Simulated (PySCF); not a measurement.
## What a change does: NMR shielding calculation on C₇H₇NO₂

System: C₇H₇NO₂ (p-nitrotoluene).
Method of run 1: GIAO PBE0/pcSseg-1 NMR shielding, non-relativistic, IEF-PCM acetonitrile (PySCF 2.14.0).

The geometry comes from this level: PBE0-D3(BJ)/def2-SVP. Text and figures count atoms from 1; the logs count them from 0 in places.

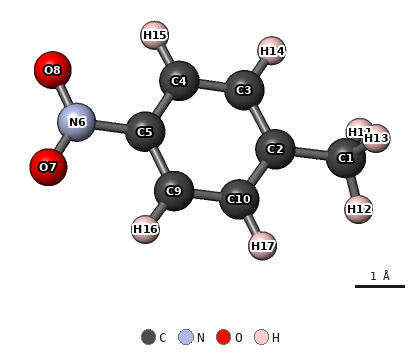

Figure 1. The structure as given in the input (ball-and-stick view, seen at a tilt; atoms are numbered from 1 in the order of the input). Bond lengths as drawn: C–C 1.39 to 1.50 Å, C–H 1.09 to 1.10 Å, C–N 1.47 Å and N–O 1.21 Å.

**The input, run 1**
```
{"job": {"kind": "nmr", "xc": "PBE0", "basis": "pcSseg-1", "solvent": "acetonitrile", "pop": true}, "charge": 0, "multiplicity": 1}
C     -2.712901    -0.146986     0.209006
C     -1.219366    -0.089300     0.094544
C     -0.422148     0.105709     1.231820
C      0.960655     0.195931     1.134950
C      1.550169     0.087106    -0.120468
N      3.008741     0.187121    -0.234788
O      3.489680     0.098470    -1.342943
O      3.638684     0.354378     0.786098
C      0.794284    -0.113324    -1.269849
C     -0.587818    -0.201473    -1.151635
H     -3.027377    -0.646762     1.136558
H     -3.164242    -0.676904    -0.641269
H     -3.138030     0.870513     0.226933
H     -0.896448     0.187332     2.213142
H      1.594891     0.346383     2.008640
H      1.300973    -0.197529    -2.231262
H     -1.192496    -0.361719    -2.047755
```

The first line tells a small driver script what to run in PySCF; the rest is the geometry in Å.

Launched with:
```bash
OMP_NUM_THREADS=1 python <driver script> task.json out
```

Hardware: 1 CPU thread, shared host.

**Output (run 1)**
```
coarse grid: 15176 points
cycle   1  E = -475.1749806352  dE =  2.086e+00  |g| = 1.146e+00  |ddm| = 4.215e+00
cycle   2  E = -474.7123932240  dE =  4.626e-01  |g| = 2.055e+00  |ddm| = 1.911e+00
cycle   3  E = -475.4104743475  dE = -6.981e-01  |g| = 1.111e-01  |ddm| = 1.253e+00
cycle   4  E = -475.4117413067  dE = -1.267e-03  |g| = 8.310e-02  |ddm| = 1.561e-01
cycle   5  E = -475.4134134495  dE = -1.672e-03  |g| = 1.997e-02  |ddm| = 8.215e-02
cycle   6  E = -475.4135082647  dE = -9.482e-05  |g| = 3.827e-03  |ddm| = 1.950e-02
cycle   7  E = -475.4135115346  dE = -3.270e-06  |g| = 1.615e-03  |ddm| = 4.331e-03
final grid: 149472 points
cycle   8  E = -475.4924536767  dE = -2.645e-05  |g| = 1.379e-02  |ddm| = 5.705e-02
cycle   9  E = -475.4923999947  dE =  5.368e-05  |g| = 2.240e-02  |ddm| = 2.835e-02
cycle  10  E = -475.4924896444  dE = -8.965e-05  |g| = 3.122e-03  |ddm| = 1.694e-02
cycle  11  E = -475.4924915552  dE = -1.911e-06  |g| = 7.679e-04  |ddm| = 2.718e-03
cycle  12  E = -475.4924916544  dE = -9.923e-08  |g| = 2.219e-04  |ddm| = 6.535e-04
cycle  13  E = -475.4924916631  dE = -8.667e-09  |g| = 6.732e-05  |ddm| = 2.047e-04
cycle  14  E = -475.4924916641  dE = -9.824e-10  |g| = 2.065e-05  |ddm| = 7.171e-05
converged SCF energy = -475.4924916641

GIAO shielding tensors (ppm)
atom      isotropic    diamagn.    paramagn.     s11        s22        s33       span
  0 C      161.173     243.497     -82.324    143.780    152.928    186.812     43.032
  1 C       28.243     261.771    -233.528    -76.711    -13.570    175.010    251.721
  2 C       48.646     252.780    -204.133    -51.251     32.855    164.336    215.587
  3 C       54.557     254.030    -199.473    -39.144     25.074    177.742    216.886
  4 C       33.923     259.201    -225.278    -37.772     31.512    108.029    145.801
  5 N     -132.586     311.913    -444.499   -264.230   -189.343     55.816    320.046
  6 O     -253.962     398.009    -651.971   -578.025   -395.836    211.975    790.000
  7 O     -254.198     398.011    -652.209   -578.771   -395.736    211.915    790.686
  8 C       54.392     254.059    -199.667    -39.139     24.662    177.654    216.793
  9 C       48.744     252.755    -204.011    -50.711     34.828    162.115    212.826
 10 H       28.616      27.392       1.224     23.697     27.929     34.221     10.523
 11 H       28.756      27.774       0.982     23.776     28.212     34.280     10.504
 12 H       28.419      26.586       1.833     25.023     25.769     34.465      9.441
 13 H       23.493      32.014      -8.521     19.540     23.242     27.697      8.157
 14 H       22.707      30.177      -7.470     18.672     23.322     26.129      7.457
 15 H       22.714      30.172      -7.457     18.695     23.325     26.123      7.429
 16 H       23.518      32.063      -8.545     19.622     23.339     27.594      7.973
```

For run 2 the input was changed thus:
```diff
-"solvent": "acetonitrile"
-"pop": true
+"solvent": "tetrahydrofuran"
+"pop": false
```

Predict how the results change.

The total energy of run 2 is 1.0 kcal/mol higher: the change of the electrostatic solvation energy at this fixed geometry, without cavity or dispersion terms. The dipole moment goes from 6.69 to 6.47 D. Of all shieldings, the largest change is that of O8, by −4.1 ppm. The SCF takes 15 iterations against 14.

**Output (run 2)**
```
coarse grid: 15176 points
cycle   1  E = -475.1718028305  dE =  2.090e+00  |g| = 1.149e+00  |ddm| = 4.216e+00
cycle   2  E = -474.6988431226  dE =  4.730e-01  |g| = 2.072e+00  |ddm| = 1.942e+00
cycle   3  E = -475.4085590562  dE = -7.097e-01  |g| = 1.159e-01  |ddm| = 1.281e+00
cycle   4  E = -475.4098724321  dE = -1.313e-03  |g| = 8.815e-02  |ddm| = 1.668e-01
cycle   5  E = -475.4117679169  dE = -1.895e-03  |g| = 2.116e-02  |ddm| = 8.863e-02
cycle   6  E = -475.4118753182  dE = -1.074e-04  |g| = 3.959e-03  |ddm| = 2.109e-02
cycle   7  E = -475.4118787920  dE = -3.474e-06  |g| = 1.673e-03  |ddm| = 4.502e-03
final grid: 149472 points
cycle   8  E = -475.4908282847  dE = -2.588e-05  |g| = 1.390e-02  |ddm| = 5.690e-02
cycle   9  E = -475.4907717419  dE =  5.654e-05  |g| = 2.278e-02  |ddm| = 2.905e-02
cycle  10  E = -475.4908647200  dE = -9.298e-05  |g| = 3.256e-03  |ddm| = 1.748e-02
cycle  11  E = -475.4908667874  dE = -2.067e-06  |g| = 8.075e-04  |ddm| = 2.852e-03
cycle  12  E = -475.4908668983  dE = -1.110e-07  |g| = 2.218e-04  |ddm| = 6.771e-04
cycle  13  E = -475.4908669070  dE = -8.691e-09  |g| = 6.997e-05  |ddm| = 2.125e-04
cycle  14  E = -475.4908669081  dE = -1.073e-09  |g| = 2.202e-05  |ddm| = 7.544e-05
cycle  15  E = -475.4908669082  dE = -1.154e-10  |g| = 6.450e-06  |ddm| = 2.431e-05
converged SCF energy = -475.4908669082

GIAO shielding tensors (ppm)
atom      isotropic    diamagn.    paramagn.     s11        s22        s33       span
  0 C      161.137     243.523     -82.386    143.490    153.118    186.803     43.313
  1 C       28.992     261.764    -232.772    -76.150    -11.872    174.998    251.147
  2 C       48.886     252.928    -204.042    -51.188     33.849    163.998    215.186
  3 C       54.515     254.101    -199.586    -39.254     25.103    177.696    216.949
  4 C       33.954     258.960    -225.007    -38.458     32.015    108.303    146.761
  5 N     -131.890     311.878    -443.768   -265.273   -185.993     55.597    320.869
  6 O     -258.000     397.829    -655.829   -585.414   -400.112    211.526    796.940
  7 O     -258.271     397.830    -656.101   -586.250   -400.025    211.462    797.711
  8 C       54.360     254.131    -199.771    -39.231     24.708    177.602    216.833
  9 C       48.956     252.900    -203.944    -50.679     35.794    161.754    212.434
 10 H       28.646      27.441       1.205     23.730     27.966     34.240     10.510
 11 H       28.789      27.821       0.969     23.815     28.250     34.303     10.488
 12 H       28.435      26.641       1.794     25.042     25.791     34.471      9.428
 13 H       23.555      32.082      -8.527     19.623     23.279     27.764      8.141
 14 H       22.723      30.159      -7.437     18.693     23.329     26.146      7.454
 15 H       22.730      30.154      -7.424     18.717     23.333     26.141      7.425
 16 H       23.580      32.129      -8.549     19.705     23.375     27.660      7.956
```

**The two runs side by side**

```csv
quantity,run 1,run 2
outcome,converged,converged
total energy (hartree),−475.492492,−475.490867
HOMO (eV),−7.69,−7.71
LUMO (eV),−2.49,−2.46
dipole moment (D),6.69,6.47
shielding of C2 (ppm),28.2,29.0
shielding of C3 (ppm),48.6,48.9
shielding of N6 (ppm),−132.6,−131.9
shielding of O7 (ppm),−254.0,−258.0
shielding of O8 (ppm),−254.2,−258.3
shielding of C10 (ppm),48.7,49.0
shielding of H14 (ppm),23.5,23.6
SCF iterations,14,15
basis functions,205,205
wall time (shared host),34 s,33 s
```

Hardware used for the timed runs behind this: one thread of Arm Neoverse V1. The machines were shared with other jobs.
